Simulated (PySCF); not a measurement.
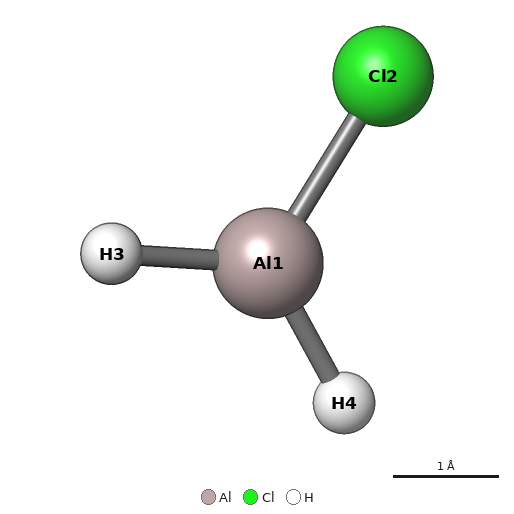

Numbered structure. The geometry was computed by an optimisation with PBE0-D3(BJ)/def2-SVP. No frequency run is at hand to confirm it as a minimum.

Estimate the angles Cl2–Al1–H3, H3–Al1–H4.

```
     angle  degrees
Cl2–Al1–H3    117.6
 H3–Al1–H4    124.7
```

Cost: the PBE0-D3(BJ)/def2-SVP geometry optimisation behind this (4 atoms in its input) took 3.6 s (wall time) on one thread (processor not recorded).
